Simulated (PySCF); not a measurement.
**C7H9Cl: a tour of settings**

Which settings matter for C7H9Cl (`C=C[C@@H]1C[C@]12C[C@H]2Cl`)?

Computed with PySCF 2.14.0, with density-fitted response routines of our own, on a single molecule, in the gas phase or a continuum. Atoms are numbered from 0 throughout.

### 1 Starting geometry

17 atoms, charge 0, multiplicity 1; geometry from: GFN2-xTB.

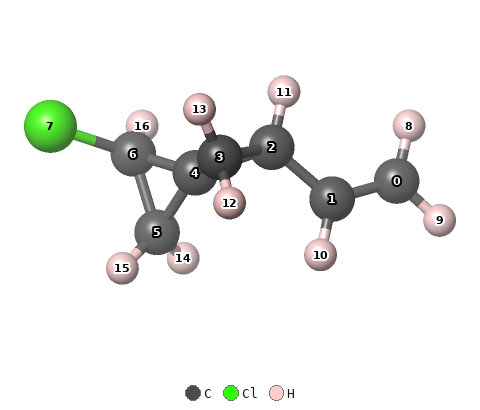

The starting geometry (carbon dark grey, chlorine green, hydrogen pink), atoms numbered.

### 2 Ultraviolet spectrum: OPBE/IGLO-II

The job: settings as JSON, then the geometry in Å.

```
{"job": {"kind": "uv", "xc": "OPBE", "basis": "IGLO-II", "nstates": 3, "ntriplets": 2, "tda": false, "scf": {"guess": "vsap"}}, "charge": 0, "multiplicity": 1}
C      2.597912    -0.770868    -1.013370
C      1.645483    -0.507119    -0.134637
C      0.601420     0.509542    -0.331456
C      0.074947     1.283891     0.868472
C     -0.764158     0.262465     0.214965
C     -1.590489    -0.897330     0.625338
C     -2.132319     0.151303    -0.318428
Cl    -3.374752     1.254186     0.270283
H      2.667321    -0.238018    -1.947399
H      3.346272    -1.523418    -0.835501
H      1.589665    -1.052356     0.798323
H      0.665653     1.046162    -1.270935
H      0.494284     1.056286     1.837796
H     -0.177318     2.324934     0.732187
H     -1.372239    -1.874751     0.218178
H     -1.978326    -0.914575     1.633690
H     -2.300353    -0.098304    -1.357414
```

With the program's defaults for keys left out, this is: TDDFT OPBE/IGLO-II, vertical, gas phase, core orbitals frozen in the response.

Run with:

```sh
> OMP_NUM_THREADS=1 python probes_run.py task.json out
```

This one command runs all jobs of the session in turn.

The log of the run:

```text
final grid: 138552 points
cycle   1  E = -714.7447304552  dE =  1.512e+01  |g| = 6.460e+00  |ddm| = 4.928e+01
cycle   2  E = -653.6869641245  dE =  6.106e+01  |g| = 1.545e+01  |ddm| = 5.216e+01
cycle   3  E = -708.3398813487  dE = -5.465e+01  |g| = 8.444e+00  |ddm| = 1.843e+01
cycle   4  E = -730.8038036005  dE = -2.246e+01  |g| = 2.358e+00  |ddm| = 1.182e+01
cycle   5  E = -731.0641954036  dE = -2.604e-01  |g| = 1.943e+00  |ddm| = 3.388e+00
cycle   6  E = -732.1020148544  dE = -1.038e+00  |g| = 5.410e-01  |ddm| = 2.245e+00
cycle   7  E = -732.1461290854  dE = -4.411e-02  |g| = 3.507e-01  |ddm| = 8.628e-01
cycle   8  E = -732.1740962969  dE = -2.797e-02  |g| = 8.583e-02  |ddm| = 3.670e-01
cycle   9  E = -732.1757596681  dE = -1.663e-03  |g| = 3.881e-02  |ddm| = 1.289e-01
cycle  10  E = -732.1760961993  dE = -3.365e-04  |g| = 8.453e-03  |ddm| = 4.399e-02
cycle  11  E = -732.1761101154  dE = -1.392e-05  |g| = 3.333e-03  |ddm| = 1.088e-02
cycle  12  E = -732.1761126720  dE = -2.557e-06  |g| = 6.358e-04  |ddm| = 3.211e-03
cycle  13  E = -732.1761127521  dE = -8.008e-08  |g| = 2.876e-04  |ddm| = 1.175e-03
cycle  14  E = -732.1761127724  dE = -2.032e-08  |g| = 8.177e-05  |ddm| = 3.873e-04
cycle  15  E = -732.1761127741  dE = -1.679e-09  |g| = 1.560e-05  |ddm| = 1.114e-04
cycle  16  E = -732.1761127741  dE = -1.796e-11  |g| = 1.269e-05  |ddm| = 2.883e-05
converged SCF energy = -732.1761127741

Static polarisability (au): isotropic 89.401, principal 70.027 73.805 124.371

Singlet excitations
state   eV       nm        f      main configurations
  1   5.5570    223.1   0.12274   H->L 0.66, H-1->L 0.26
  2   5.9305    209.1   0.01013   H-1->L 0.44, H-2->L 0.36, H->L+1 0.16
  3   6.0399    205.3   0.03081   H->L+1 0.50, H-2->L 0.44

Triplet excitations (Tamm-Dancoff, eV): 4.2878 5.4996
```

Run time: 60 s. Hardware: 1 thread of Arm Neoverse V1, shared host; peak memory 0.72 GiB.

Frontier orbitals and where they lie:

```tsv
orbital	eV	atoms
HOMO−3	-7.30	C3 29 %, C4 28 %, C2 11 %
HOMO−2	-6.75	Cl7 56 %, C5 15 %, C4 8 %
HOMO−1	-6.60	Cl7 48 %, C4 13 %, C1 10 %
HOMO	-5.86	C0 30 %, C1 15 %, Cl7 13 %
LUMO	-0.81	C0 34 %, C1 30 %, Cl7 7 %
LUMO+1	0.16	Cl7 36 %, C6 25 %, C1 9 %
LUMO+2	0.80	H11 22 %, H16 9 %, C5 8 %
```

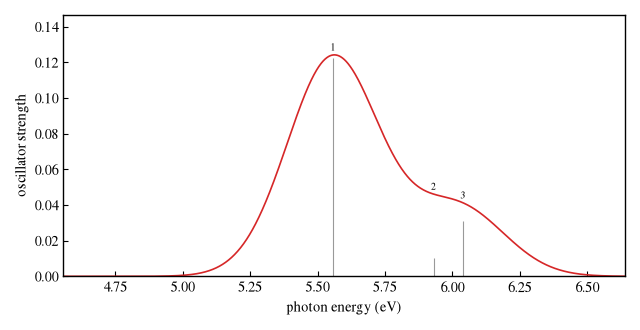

Absorption spectrum from the 3 singlet states computed; above the last one it falls off for lack of states. Lines are broadened to a width of 0.40 eV (Gaussian).

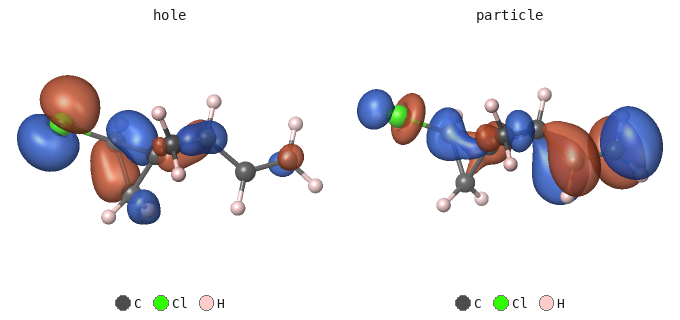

Leading natural transition orbitals of singlet state 1: the electron leaves the hole (left) for the particle orbital (right).

Ground-state properties from the same run:

```tsv
property	computed
dipole moment (D)	1.38
polarisability (Å³)	13.25
HOMO–LUMO gap (eV)	5.05
−ε(HOMO) (eV)	5.86
```

Orbitals, density, ELF and potential are computed afterwards from the orbital file.

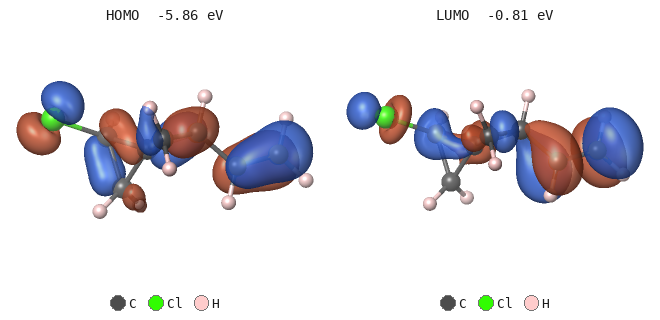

OPBE/IGLO-II orbitals near the gap, drawn at the value that encloses 70 % of each; the two colours are the two signs.

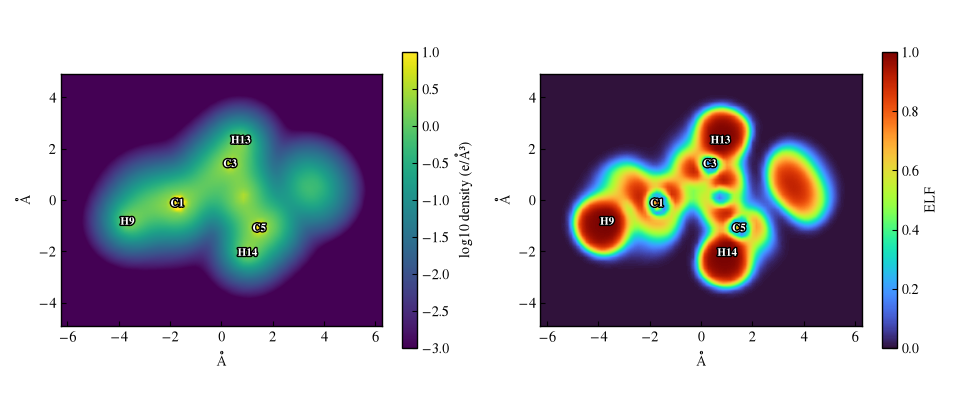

Density (left) and ELF (right) in a plane through or near 6 of the atoms.

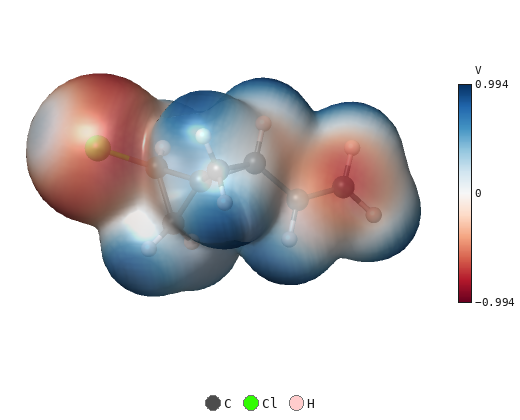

The potential that a unit positive charge feels on the 0.002 e/bohr³ surface, from -0.72 V near Cl7 to 0.99 V near H16.

### 3 TDDFT and polarisability: PBE0/cc-pVDZ in chloroform

The job, as its differences from that of step 2:

```diff
@@ -1,2 +1,2 @@
-{"job": {"kind": "uv", "xc": "OPBE", "basis": "IGLO-II", "nstates": 3, "ntriplets": 2, "tda": false, "scf": {"guess": "vsap"}}, "charge": 0, "multiplicity": 1}
+{"job": {"kind": "uv", "xc": "PBE0", "basis": "cc-pVDZ", "solvent": "chloroform", "nstates": 3, "ntriplets": 2, "tda": false, "scf": {"level_shift": 0.2}}, "charge": 0, "multiplicity": 1}
 C      2.597912    -0.770868    -1.013370
```

With the program's defaults for keys left out, this is: TDDFT PBE0/cc-pVDZ, vertical, IEF-PCM chloroform (non-equilibrium linear response), core orbitals frozen in the response.

The log of the run:

```text
final grid: 138552 points
cycle   1  E = -731.7745632502  dE =  1.370e+00  |g| = 3.559e-01  |ddm| = 7.436e+00
cycle   2  E = -731.8005061619  dE = -2.594e-02  |g| = 2.505e-01  |ddm| = 1.143e+00
cycle   3  E = -731.8155232854  dE = -1.502e-02  |g| = 3.106e-02  |ddm| = 4.206e-01
cycle   4  E = -731.8158123278  dE = -2.890e-04  |g| = 1.288e-02  |ddm| = 9.682e-02
cycle   5  E = -731.8158596967  dE = -4.737e-05  |g| = 2.580e-03  |ddm| = 3.134e-02
cycle   6  E = -731.8158624875  dE = -2.791e-06  |g| = 1.032e-03  |ddm| = 8.898e-03
cycle   7  E = -731.8158629238  dE = -4.362e-07  |g| = 2.998e-04  |ddm| = 3.248e-03
cycle   8  E = -731.8158629771  dE = -5.338e-08  |g| = 1.166e-04  |ddm| = 1.192e-03
cycle   9  E = -731.8158629860  dE = -8.818e-09  |g| = 4.075e-05  |ddm| = 4.532e-04
cycle  10  E = -731.8158629873  dE = -1.320e-09  |g| = 1.494e-05  |ddm| = 1.689e-04
cycle  11  E = -731.8158629875  dE = -2.133e-10  |g| = 6.204e-06  |ddm| = 6.549e-05
level shift removed, Fock matrix diagonalised once more
converged SCF energy = -731.8158629875

Static polarisability (au): isotropic 101.376, principal 77.624 85.293 141.211

Singlet excitations
state   eV       nm        f      main configurations
  1   6.4160    193.2   0.42018   H->L 0.85
  2   7.0740    175.3   0.12967   H-1->L 0.43, H->L+1 0.18, H-1->L+1 0.16
  3   7.1780    172.7   0.13286   H->L+1 0.44, H-2->L 0.34

Triplet excitations (Tamm-Dancoff, eV): 4.2961 6.1732
```

Run time: 27 s. Hardware: 1 thread of Arm Neoverse V1, shared host; peak memory 0.88 GiB.

This run: HOMO -6.87 eV, LUMO 0.33 eV; lowest singlet 6.42 eV.

### 4 Excited states and response: PBE0/pcSseg-0

The job, as its differences from that of step 3:

```diff
@@ -1,2 +1,2 @@
-{"job": {"kind": "uv", "xc": "PBE0", "basis": "cc-pVDZ", "solvent": "chloroform", "nstates": 3, "ntriplets": 2, "tda": false, "scf": {"level_shift": 0.2}}, "charge": 0, "multiplicity": 1}
+{"job": {"kind": "uv", "xc": "PBE0", "basis": "pcSseg-0", "nstates": 25, "ntriplets": 0, "tda": true, "scf": {"aux": "def2-universal-jkfit"}}, "charge": 0, "multiplicity": 1}
 C      2.597912    -0.770868    -1.013370
```

Method: TDA PBE0/pcSseg-0, vertical, gas phase, core orbitals frozen in the response.

The log of the run:

```text
final grid: 138552 points
cycle   1  E = -730.6096235339  dE =  1.254e+00  |g| = 3.045e-01  |ddm| = 4.580e+00
cycle   2  E = -730.6076001070  dE =  2.023e-03  |g| = 3.445e-01  |ddm| = 1.100e+00
cycle   3  E = -730.6371240548  dE = -2.952e-02  |g| = 4.652e-02  |ddm| = 5.423e-01
cycle   4  E = -730.6375907687  dE = -4.667e-04  |g| = 2.049e-02  |ddm| = 9.250e-02
cycle   5  E = -730.6376890850  dE = -9.832e-05  |g| = 7.206e-03  |ddm| = 3.885e-02
cycle   6  E = -730.6377022596  dE = -1.317e-05  |g| = 1.371e-03  |ddm| = 1.107e-02
cycle   7  E = -730.6377027256  dE = -4.660e-07  |g| = 4.447e-04  |ddm| = 2.630e-03
cycle   8  E = -730.6377027737  dE = -4.808e-08  |g| = 7.214e-05  |ddm| = 7.435e-04
cycle   9  E = -730.6377027749  dE = -1.199e-09  |g| = 2.363e-05  |ddm| = 1.280e-04
cycle  10  E = -730.6377027750  dE = -1.473e-10  |g| = 1.998e-06  |ddm| = 5.281e-05
converged SCF energy = -730.6377027750

Static polarisability (au): isotropic 73.926, principal 55.931 60.450 105.398

Singlet excitations
state   eV       nm        f      main configurations
  1   6.8863    180.0   0.20716   H->L 0.57, H-1->L 0.24, H->L+1 0.11
  2   7.3621    168.4   0.01065   H-2->L 0.65, H-1->L 0.20, H-2->L+1 0.08
  3   7.6338    162.4   0.02573   H->L+1 0.55, H-1->L 0.29, H-2->L 0.13
  4   7.7499    160.0   0.47635   H-1->L+1 0.29, H->L 0.25, H->L+1 0.13
  5   8.0703    153.6   0.01458   H-3->L 0.52, H->L+2 0.28, H-2->L+1 0.11
  6   8.0833    153.4   0.01107   H->L+2 0.64, H-3->L 0.31
  7   8.2024    151.2   0.00905   H-2->L+1 0.39, H-1->L+1 0.28, H-4->L 0.12
  8   8.5285    145.4   0.01854   H-5->L 0.39, H-2->L+1 0.22, H-4->L 0.13
  9   8.6366    143.6   0.11764   H-1->L+1 0.25, H-5->L 0.22, H-2->L+1 0.12
 10   8.7844    141.1   0.01810   H->L+3 0.49, H-4->L 0.29
 11   8.8337    140.4   0.02053   H->L+4 0.78
 12   8.8647    139.9   0.05599   H->L+3 0.43, H-4->L 0.27, H-6->L 0.10
 13   9.1296    135.8   0.00468   H-3->L+1 0.56, H-1->L+2 0.36
 14   9.2929    133.4   0.15654   H-1->L+2 0.46, H-3->L+1 0.28, H-2->L+2 0.13
 15   9.3994    131.9   0.08469   H-2->L+2 0.49, H->L+5 0.18, H-6->L 0.13
 16   9.4246    131.6   0.06102   H->L+5 0.34, H-2->L+2 0.30, H-1->L+3 0.10
 17   9.4611    131.0   0.00279   H-1->L+3 0.50, H->L+5 0.29
 18   9.6378    128.6   0.02182   H-2->L+3 0.43, H-3->L+2 0.17, H-4->L+1 0.12
 19   9.6494    128.5   0.01113   H-3->L+2 0.41, H->L+7 0.17, H-4->L+1 0.15
 20   9.7341    127.4   0.01468   H->L+6 0.29, H-3->L+2 0.19, H-4->L+1 0.17
 21   9.7663    127.0   0.00562   H-4->L+1 0.31, H-2->L+3 0.28, H->L+7 0.13
 22   9.8193    126.3   0.01951   H->L+6 0.53, H->L+7 0.20
 23   9.8530    125.8   0.04023   H-1->L+3 0.18, H-6->L 0.15, H->L+7 0.10
 24  10.0427    123.5   0.00966   H-9->L 0.37, H-7->L 0.33, H-8->L 0.11
 25  10.0840    123.0   0.00421   H-1->L+4 0.78
```

Wall time 11 s (1 thread of Arm Neoverse V1, shared host); peak memory 0.59 GiB.

In short: HOMO -7.23 eV, LUMO 0.20 eV; lowest singlet 6.89 eV.

### 5 Nuclear shieldings: PW91/pcSseg-1

The job, as its differences from that of step 4:

```diff
@@ -1,2 +1,2 @@
-{"job": {"kind": "uv", "xc": "PBE0", "basis": "pcSseg-0", "nstates": 25, "ntriplets": 0, "tda": true, "scf": {"aux": "def2-universal-jkfit"}}, "charge": 0, "multiplicity": 1}
+{"job": {"kind": "nmr", "xc": "PW91", "basis": "pcSseg-1", "pop": true}, "charge": 0, "multiplicity": 1}
 C      2.597912    -0.770868    -1.013370
```

Level: GIAO PW91/pcSseg-1 NMR shielding, non-relativistic, gas phase.

The log of the run:

```text
coarse grid: 14808 points
cycle   1  E = -731.9391705410  dE =  1.010e+00  |g| = 5.491e-01  |ddm| = 3.871e+00
cycle   2  E = -731.8654939651  dE =  7.368e-02  |g| = 7.612e-01  |ddm| = 1.326e+00
cycle   3  E = -732.0235482141  dE = -1.581e-01  |g| = 9.283e-02  |ddm| = 9.000e-01
cycle   4  E = -732.0253625132  dE = -1.814e-03  |g| = 4.266e-02  |ddm| = 1.735e-01
cycle   5  E = -732.0256914142  dE = -3.289e-04  |g| = 2.152e-02  |ddm| = 5.206e-02
cycle   6  E = -732.0258123629  dE = -1.209e-04  |g| = 4.689e-03  |ddm| = 2.228e-02
cycle   7  E = -732.0258172580  dE = -4.895e-06  |g| = 1.721e-03  |ddm| = 5.607e-03
final grid: 138552 points
cycle   8  E = -732.0928266594  dE = -5.910e-05  |g| = 1.166e-02  |ddm| = 5.054e-02
cycle   9  E = -732.0927684911  dE =  5.817e-05  |g| = 1.860e-02  |ddm| = 3.021e-02
cycle  10  E = -732.0928588438  dE = -9.035e-05  |g| = 4.015e-03  |ddm| = 2.225e-02
cycle  11  E = -732.0928630044  dE = -4.161e-06  |g| = 8.014e-04  |ddm| = 4.272e-03
cycle  12  E = -732.0928631496  dE = -1.453e-07  |g| = 2.819e-04  |ddm| = 9.852e-04
cycle  13  E = -732.0928631685  dE = -1.881e-08  |g| = 7.328e-05  |ddm| = 3.475e-04
cycle  14  E = -732.0928631698  dE = -1.324e-09  |g| = 1.597e-05  |ddm| = 1.071e-04
cycle  15  E = -732.0928631698  dE = -5.730e-11  |g| = 5.097e-06  |ddm| = 2.236e-05
converged SCF energy = -732.0928631698

GIAO shielding tensors (ppm)
atom      isotropic    diamagn.    paramagn.     s11        s22        s33       span
  0 C       63.345     252.079    -188.734    -45.645     80.252    155.428    201.073
  1 C       33.898     252.751    -218.853    -81.223     45.375    137.543    218.766
  2 C      147.061     248.258    -101.197    114.059    137.232    189.892     75.833
  3 C      162.044     251.014     -88.970    134.926    163.164    188.041     53.115
  4 C      152.207     253.080    -100.873     88.016    173.237    195.369    107.353
  5 C      161.837     249.908     -88.071    129.955    159.935    195.620     65.666
  6 C      135.668     250.551    -114.883     92.995    119.469    194.541    101.546
  7 Cl     792.940    1145.726    -352.785    581.055    712.531   1085.236    504.181
  8 H       26.236      31.225      -4.989     22.404     25.573     30.731      8.327
  9 H       26.422      28.630      -2.208     23.034     25.500     30.732      7.698
 10 H       26.117      32.337      -6.221     22.710     24.445     31.195      8.484
 11 H       29.698      33.095      -3.397     23.618     29.442     36.033     12.415
 12 H       30.801      31.493      -0.692     25.521     28.148     38.736     13.215
 13 H       30.075      30.850      -0.775     25.504     27.156     37.566     12.062
 14 H       30.262      31.197      -0.935     25.338     26.978     38.471     13.133
 15 H       30.709      30.118       0.591     25.515     28.563     38.049     12.533
 16 H       28.259      30.669      -2.410     20.386     28.319     36.074     15.688
```

It took 48 s on 1 thread of Arm Neoverse V1, shared host; peak memory 0.87 GiB.

The references, computed at this level on geometries of the same kind, shield at (ppm): 1H TMS 31.65, 13C TMS 181.5. Their shielding less the atom's gives the shift. The references are single molecules in the gas phase.

```tsv
atoms	environment	σ (ppm)	δ (ppm)
C1	alkene CH	33.9	147.6
C0	terminal =CH2 carbon	63.3	118.1
C6	three-membered-ring carbon bearing a halogen	135.7	45.8
C2	three-membered-ring carbon	147.1	34.4
C4	three-membered-ring carbon	152.2	29.3
C5	three-membered-ring carbon	161.8	19.6
C3	three-membered-ring carbon	162.0	19.4
H10	hydrogen on an alkene CH	26.12	5.54
H8	hydrogen on a terminal =CH2 carbon	26.24	5.42
H9	hydrogen on a terminal =CH2 carbon	26.42	5.23
H16	hydrogen on a three-membered-ring carbon bearing a halogen	28.26	3.39
H11	hydrogen on a three-membered-ring carbon	29.70	1.95
H13	hydrogen on a three-membered-ring carbon	30.07	1.58
H14	hydrogen on a three-membered-ring carbon	30.26	1.39
H15	hydrogen on a three-membered-ring carbon	30.71	0.94
H12	hydrogen on a three-membered-ring carbon	30.80	0.85
Cl7	chlorine bonded to C	793	–
```

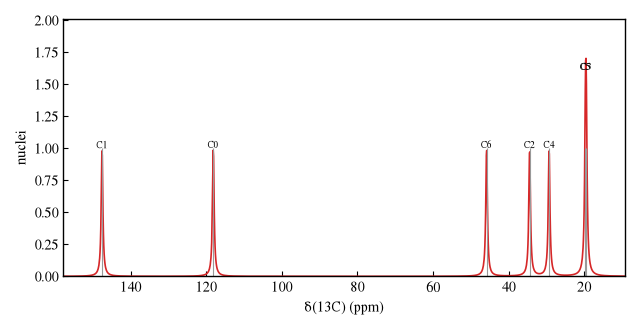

13C lines at the computed shifts, without couplings. Lines are broadened to a width of 0.51 ppm (Lorentzian).

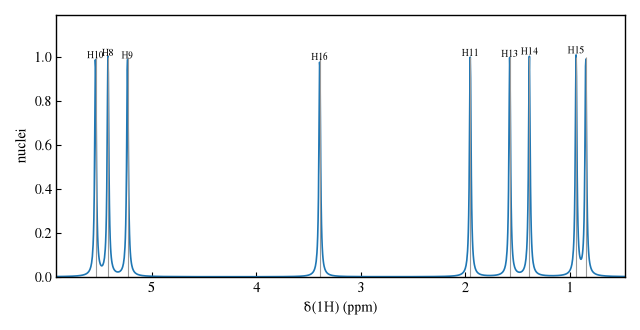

1H lines at the computed shifts, without couplings. Lines are broadened to a width of 0.02 ppm (Lorentzian).

The run also stored atomic charges by several schemes (e):

```tsv
atoms	Mulliken	IAO	Hirshfeld	ESP fit
C0	-0.09	-0.33	-0.10	-0.45
C1	-0.10	-0.13	-0.03	-0.11
C2	-0.19	-0.12	-0.03	0.02
C3	-0.02	-0.28	-0.07	-0.36
C4	-0.22	-0.01	-0.01	0.16
C5	-0.04	-0.29	-0.08	-0.26
C6	-0.18	-0.13	-0.01	-0.17
Cl7	-0.09	-0.08	-0.07	-0.12
```

IAO charges:

C0 -0.33; C1 -0.13; C2 -0.12; C3 -0.28; C4 -0.01; C5 -0.29; C6 -0.13; Cl7 -0.08; H8 0.14; H9 0.15; H10 0.14; H11 0.15; H12 0.15; H13 0.16; H14 0.15; H15 0.16; H16 0.16

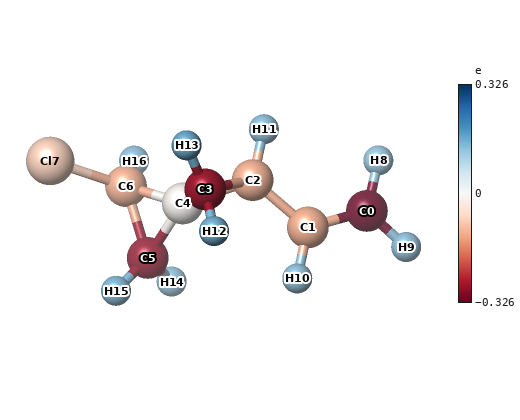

IAO charges, as colours on the atoms.

Mayer bond orders: C0–C1 1.97, C1–C2 1.05, C2–C3 0.93, C3–C4 0.94, C4–C5 0.94, C5–C6 0.94, C6–Cl7 1.03, C4–C2 0.88, C6–C4 0.91.

Ring of atoms C2, C3, C4: NICS(0) -38.6, NICS(1) -6.3, NICS(1)zz -18.5 ppm (means of both faces). The ring holds saturated atoms, so no π current runs round it: these values come from its σ bonds, any local π bonds and neighbouring rings, and say nothing of aromaticity.

In rings of three or four atoms NICS is ruled by the nearby σ bonds, so it says little on aromaticity.

Ring of atoms C4, C5, C6: NICS(0) -37.6, NICS(1) -6.6, NICS(1)zz -16.9 ppm (means of both faces). The ring holds saturated atoms, so no π current runs round it: these values come from its σ bonds, any local π bonds and neighbouring rings, and say nothing of aromaticity.

In rings of three or four atoms NICS is ruled by the nearby σ bonds, so it says little on aromaticity.

(Continued in part 2 of 2.)
